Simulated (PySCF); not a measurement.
**GeSiH₃SCl: EPR calculation**

- system: GeSiH₃SCl, multiplicity 3, SMILES [SiH3][S][Ge][Cl]
- method: UKS B3LYP, IGLO-III on Cl S Si, def2-TZVP-core on Ge, pcH-1 on H, non-relativistic, mean-field spin-orbit, GIAO (PySCF 2.14.0)

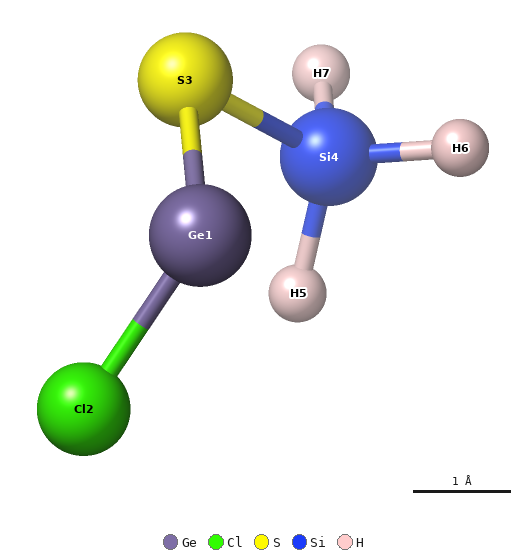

Figure 1. The structure as given in the input (ball-and-stick view, seen at a tilt; atoms are numbered from 1 in the order of the input). Sticks mark near contacts. Bond lengths as drawn: Cl–Ge 2.18 Å, Ge–S 2.23 Å, H–Si 1.49 Å and S–Si 2.17 Å.

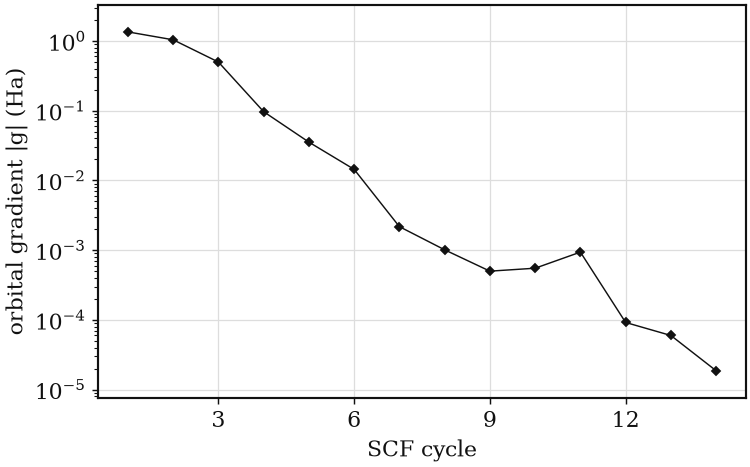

Figure 2. Convergence of the self-consistent field: orbital gradient |g| against the SCF cycle. All cycles printed in the log are drawn one after another.

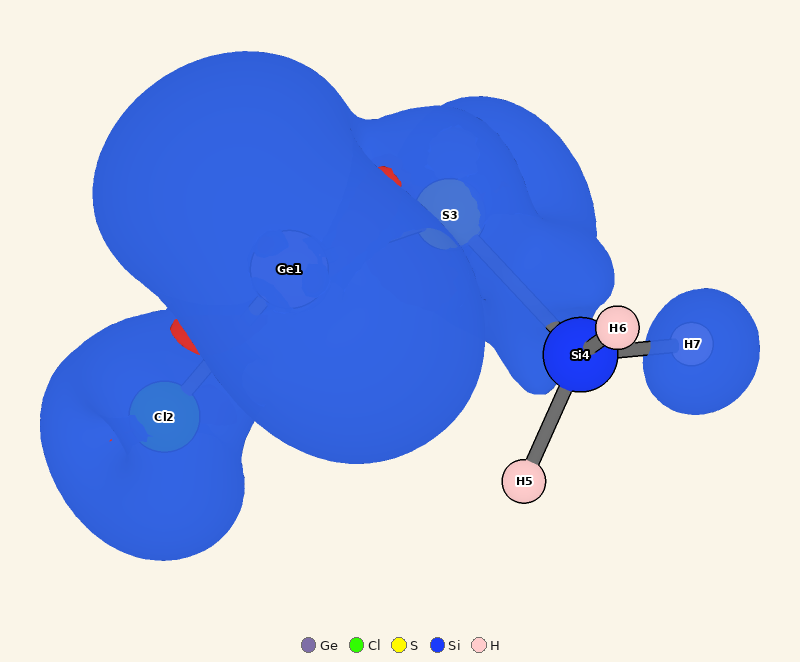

Figure 3. Isosurfaces of the spin density at +0.006 (blue) and −0.006 e/Å³ (red), seen face on. The unpaired spin (2 electrons) lies mostly on Ge1 (about 1.3), S3 (about 0.4), Cl2 (about 0.3) and Si4 (about 0.1), in electrons by Hirshfeld's partition.

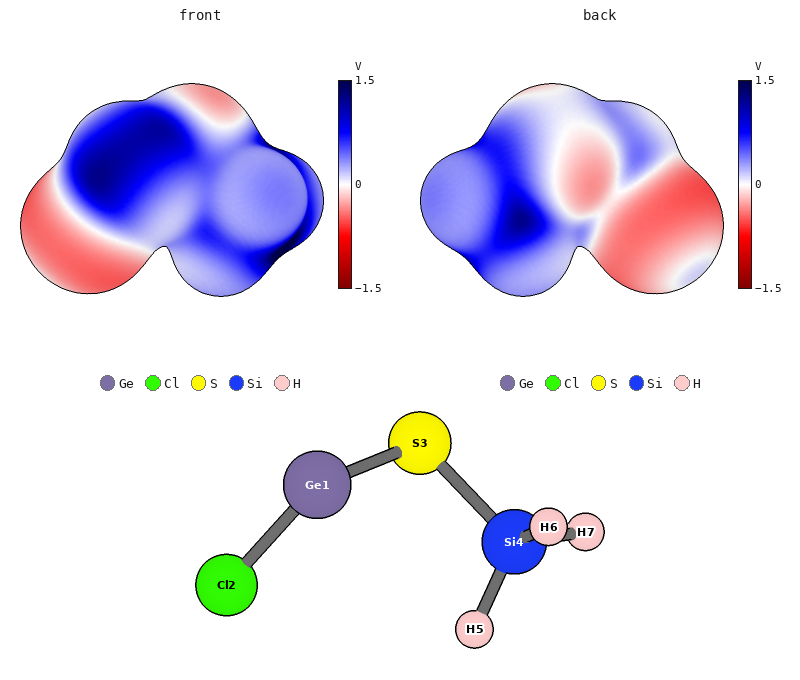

Figure 4. The electrostatic potential painted on the density surface at 0.002 e/bohr³, seen face on and from behind; red is negative and blue positive. The bare structure is drawn below in the same view.

These pictures come from the run below.

### Input
```
{"job": {"kind": "epr"}, "charge": 0, "multiplicity": 3}
Ge    -1.738691     1.069471    -0.819911
Cl    -0.881637     2.044293    -2.573020
S     -0.540606     1.039765     1.066033
Si     0.599450    -0.756129     0.628669
H      1.268457    -0.626889    -0.695574
H     -0.290477    -1.950632     0.649751
H      1.614135    -0.853914     1.721139
```

The first line tells a small driver script what to run in PySCF; the rest is the geometry in Å.

Run as:
```bash
OMP_NUM_THREADS=1 python <driver script> task.json out
```

### What the program printed
```
UKS, coarse grid
  cycle   1  E = -3226.74364868  |g| = 1.35e+00
  cycle   2  E = -3226.58247913  |g| = 1.04e+00
  cycle   3  E = -3226.75336030  |g| = 4.99e-01
  cycle   4  E = -3226.83898283  |g| = 9.68e-02
  cycle   5  E = -3226.84400806  |g| = 3.54e-02
  cycle   6  E = -3226.84470468  |g| = 1.44e-02
  cycle   7  E = -3226.84481463  |g| = 2.17e-03
  cycle   8  E = -3226.84482134  |g| = 1.01e-03
  cycle   9  E = -3226.84482103  |g| = 4.99e-04
UKS, final grid
  cycle   1  E = -3226.84481830  |g| = 5.50e-04
  cycle   2  E = -3226.84481805  |g| = 9.36e-04
  cycle   3  E = -3226.84481851  |g| = 9.16e-05
  cycle   4  E = -3226.84481852  |g| = 5.96e-05
  cycle   5  E = -3226.84481853  |g| = 1.86e-05
E = -3226.84481853 Eh   <S^2> = 2.0052 (exact 2.0000)
g shifts (ppm)      1          2          3
  rmc          -203       -203       -203
  gc             35         23        -14
  oz_so      -16329       3506      15925
  total      -16498       3327      15707
hyperfine (MHz)  atom isotope    a_iso     a_fc   dipolar eigenvalues
    0  73Ge    -218.57    -223.02    -34.70      6.32     28.38
    1  35Cl      15.06      13.32    -25.63     -4.14     29.77
    2   33S       9.88       9.07    -20.34    -15.88     36.22
    3  29Si     -31.67     -31.67     -2.85      0.97      1.88
    4    1H      -0.19      -0.20     -1.98     -0.58      2.57
    5    1H       3.62       3.61     -1.89     -0.70      2.59
    6    1H      28.80      28.81     -1.29     -0.49      1.78
zero-field splitting (cm-1)  D = -7.8864  E = -0.8103  (spin-spin -0.0975, spin-orbit -7.9536)
```

### Summary

```json
{"quantity": "outcome", "value": "converged"}
{"quantity": "total energy", "value": "−3226.844819 hartree"}
{"quantity": "⟨S²⟩", "value": "2.005"}
{"quantity": "isotropic g", "value": "2.0032"}
{"quantity": "hardware", "value": "1 CPU thread, shared host"}
{"quantity": "wall time", "value": "4 min"}
{"quantity": "peak memory", "value": "0.78 GiB"}
```

Hardware used: one thread of Arm Neoverse N1. The machine was shared with other jobs.
